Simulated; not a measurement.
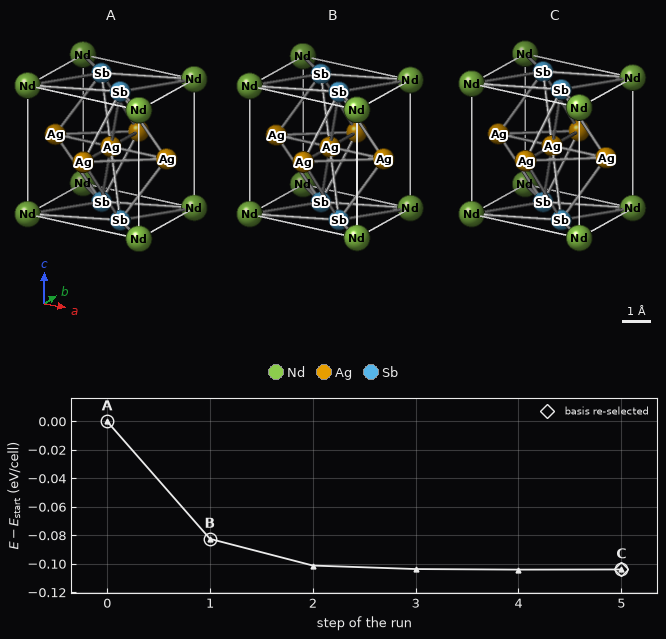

Frames of a relaxation of crystalline NdAg3Sb2 (a generated structure, set up in P6/mmm), marked on the history of the run. Style: ball-and-stick. Shown: the cell of the calculation, slightly off an axis.

Computed with DFT PBE, scalar-relativistic, plane waves, PAW; 4f electrons in the core of a trivalent norm-conserving potential.

Input file:
```yaml
crystal:
  lattice:
    - [6.09614671, 0.0, 0.0]
    - [-3.04807335, 5.27941792, 0.0]
    - [0.0, 0.0, 4.71056135]
  atoms:
    - { symbol: Nd, position: [0.0, 0.0, 0.0] }
    - { symbol: Ag, position: [0.5, 0.0, 0.5] }
    - { symbol: Ag, position: [0.5, 0.5, 0.5] }
    - { symbol: Ag, position: [0.0, 0.5, 0.5] }
    - { symbol: Sb, position: [0.33333333, 0.66666667, 0.0] }
    - { symbol: Sb, position: [0.66666667, 0.33333333, 0.0] }
basis:
  ecutwfc: 660
kpoints:
  mp_grid: { grid: [6, 6, 8] }
hamiltonian:
  xc: pbe
  pseudopotentials:
    kind: paw
    paw: { Nd: "pseudopotentials/pbe/nc/lanthanide_3plus/Nd.nc.paw" }
scf:
  occupations: { method: gaussian, width: 0.1 }
output:
  forces: true
  stress: true
  eigenvalues: true
relax:
  adjacent_minimum: "off"
  f_tol: 0.01
  max_steps: 80
  cell: { stress_tol: 0.05 }
```

Command:
```bash
dft run input.yaml --threads 1 --pin off --max-ram 2560MiB --backend cpu --events-out ev --progress --plain --runs-dir out
```

### Describe the path.

Over 4 accepted moves (5 points after the start) the energy falls by 0.104 eV per cell of the calculation. All forces vanish by symmetry, so only the cell relaxes. Pressure: −2.95 GPa at the start and 0.00 GPa at the end. At 1 point the geometry stayed and the basis and grid were re-selected for the new cell (energy shift of 0.1 meV per cell of the calculation at most each time). The atoms keep their places relative to the cell (all moves are under 0.005 Å). The volume changes by −5.0 %, with a = b 6.096 → 5.899 Å (−3.2 %), c 4.711 → 4.778 Å (+1.4 %). Among the contacts that change: Nd1–Sb5 3.520 → 3.406 Å, Ag2–Ag3 3.048 → 2.949 Å, Ag2–Sb5 2.940 → 2.934 Å. The space group stays P6/mmm (No. 191). The run took 6.5 min on 1 thread of Intel(R) Xeon(R) Processor @ 2.50GHz (Skylake/Cascade Lake), with other jobs on the host, peak memory 0.78 GiB. From step 0 to 1: volume −7.2 %, energy −82.4 meV per cell of the calculation. From step 1 to 5: volume +2.4 %, energy −21.5 meV per cell of the calculation.
